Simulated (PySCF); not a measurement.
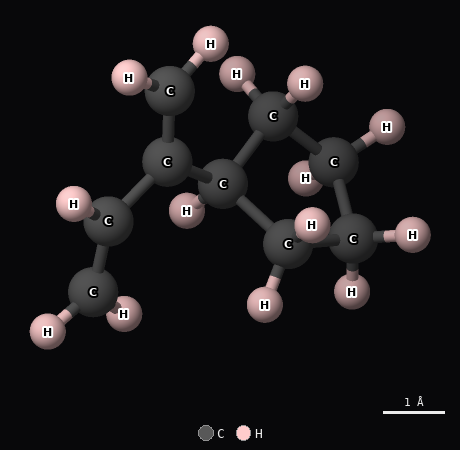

This is the input geometry for a relaxation of C9H14. A ball-and-stick model, seen at a tilt.

The start comes from GFN2-xTB.

These are results of PBE0-D3(BJ)/def2-SVP geometry optimisation, gas phase (PySCF 2.14.0, density-fitted response routines), not measurements.

```xyz
23

C     1.9392    0.9036   -2.1912
C     2.1635    1.0192   -0.8876
C     1.3894    0.4266    0.1996
C     1.8294    0.5642    1.4505
C     0.1216   -0.3011   -0.1559
C    -0.5400   -1.1326    0.9432
C    -1.9084   -1.4513    0.3438
C    -2.3010   -0.1821   -0.4335
C    -1.0169    0.6550   -0.5520
H     1.1223    0.3356   -2.6016
H     2.5840    1.3805   -2.9103
H     3.0163    1.6015   -0.5593
H     2.7364    1.1048    1.6668
H     1.3229    0.1440    2.3002
H     0.3326   -0.9683   -0.9983
H     0.0290   -2.0261    1.1967
H    -0.6723   -0.5313    1.8427
H    -1.8226   -2.2994   -0.3373
H    -2.6418   -1.7095    1.1069
H    -3.0756    0.3757    0.0919
H    -2.6931   -0.4390   -1.4175
H    -1.0362    1.4871    0.1539
H    -0.8833    1.0699   -1.5491
```

Q: Predict the outcome.

A: The largest move after the best rigid fit is that of H12, 0.052 Å. By element the largest moves are H 0.052 Å, C 0.026 Å. Some distances before and after: C1–H10 1.076 → 1.093 Å, C4–H14 1.075 → 1.091 Å, C2–H12 1.084 → 1.096 Å, C3–C4 1.333 → 1.345 Å. The energy falls by 1.52 kcal/mol in 4 geometry steps. The run took of the order of 4 core-minutes on a shared host.

The structure at the end:

```xyz
23

C     1.9494    0.9122   -2.2007
C     2.1867    1.0203   -0.8866
C     1.3959    0.4307    0.2003
C     1.8471    0.5511    1.4618
C     0.1128   -0.2785   -0.1459
C    -0.5439   -1.1219    0.9442
C    -1.9104   -1.4555    0.3495
C    -2.3174   -0.1935   -0.4415
C    -1.0385    0.6586   -0.5617
H     1.0973    0.3555   -2.5990
H     2.6143    1.3803   -2.9302
H     3.0666    1.5879   -0.5617
H     2.7729    1.0934    1.6728
H     1.3232    0.1166    2.3148
H     0.3254   -0.9530   -0.9969
H     0.0471   -2.0082    1.2209
H    -0.6727   -0.5129    1.8554
H    -1.8134   -2.3159   -0.3323
H    -2.6494   -1.7409    1.1128
H    -3.1126    0.3661    0.0738
H    -2.7207   -0.4598   -1.4302
H    -1.0658    1.5033    0.1456
H    -0.8988    1.0910   -1.5622
```

The end point in the same view:

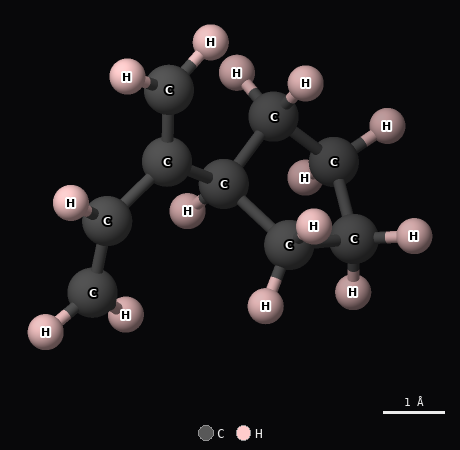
